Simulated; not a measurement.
# Infrared lines of LiLaO₂

LiLaO₂, tetragonal, space group P4̄m2 (No. 115); a = 3.984 Å and c = 3.519 Å. The modes were computed with PBE by linear response, at the computed lattice constants. Each line is drawn with a width of 8 cm⁻¹, chosen for the plot; the lines are those of transverse modes, and the longitudinal ones of polar modes lie higher.

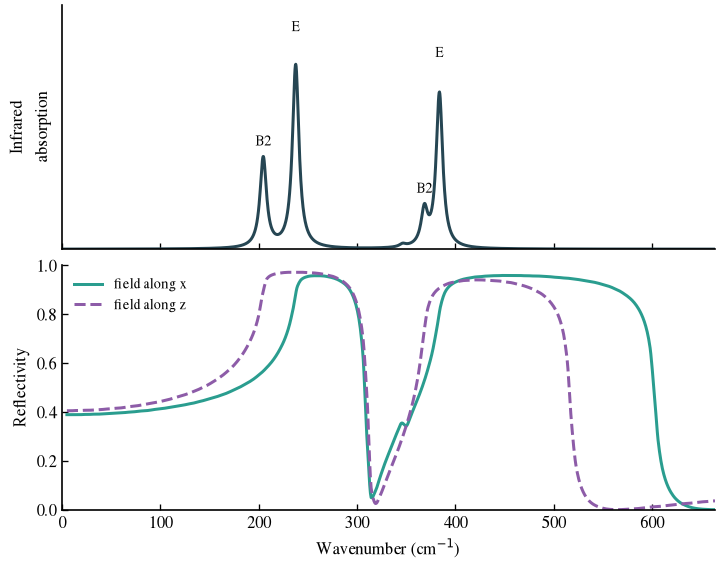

Of the 12 modes at the zone centre three are acoustic. The other 9 lie at six frequencies. The strongest infrared line is the E one at 237.7 cm⁻¹. With the field along x more than 80 % of the light is reflected from about 235 to 300 cm⁻¹ and from about 385 to 590 cm⁻¹: reststrahlen bands. The reflectivity treats each mode as an oscillator whose damping is assumed to be 2 % of its frequency.

| frequency (cm⁻¹) | modes | symmetry | infrared (strongest = 100) |
| --- | --- | --- | --- |
| 204.7 | 1 | B2 | 49 |
| 237.7 | 2 | E | 100 |
| 298.0 | 1 | A1 | 0 |
| 346.5 | 2 | E | 1.6 |
| 368.6 | 1 | B2 | 19 |
| 383.9 | 2 | E | 84 |

The structure was drawn up for calculations; no measured crystal of this kind stands behind it.

Cost of the run (DFPT phonons, PBE, LiLaO2, 4 atoms, k-mesh 6×6×6, cutoff 420 eV): 2.1 min of wall time on 2 threads of Arm Neoverse N1, shared host.
